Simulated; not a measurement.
# Band structure of 1T-SrBr₂ monolayer in an electric field

1T-SrBr₂ monolayer; a = 4.531 Å in the plane. Computed with PBE (a plane-wave cutoff of 420 eV and 12 × 12 × 1 k-points). The field stands at right angles to the layer. Each panel has its zero at its own valence-band top.

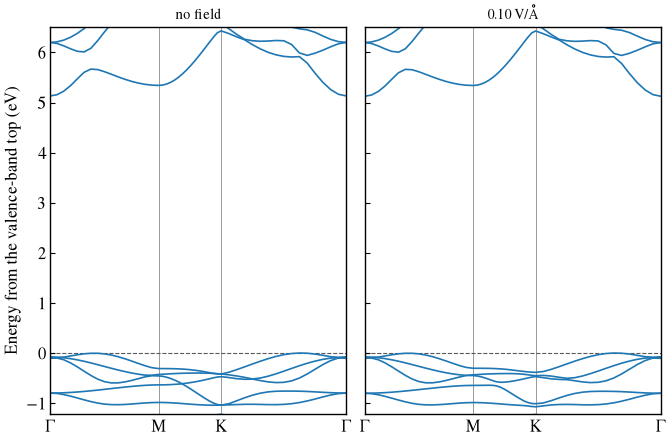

| field | gap on the path (eV) | smallest vertical gap (eV) | valence top | conduction bottom |
| --- | --- | --- | --- | --- |
| no field | 5.13 | 5.21 | between Γ and K (about 37 % of the way from Γ) | Γ |
| 0.10 V/Å | 5.12 | 5.20 | between Γ and K (about 37 % of the way from Γ) | Γ |

The gap on this path changes by less than 0.01 eV. PBE as a rule gives too small a gap, so the measured one is probably larger. Spin–orbit coupling isn't included.

Run times and hardware (PBE-D3(BJ), SrBr2, 3 atoms, k-mesh 12×12×1, cutoff 420 eV), all on 2 threads of Intel Xeon Platinum 8559C (Emerald Rapids), shared host:

| run | wall time |
| --- | --- |
| SCF, bands and DOS | 7.1 s |
| SCF and bands | 7.7 s |
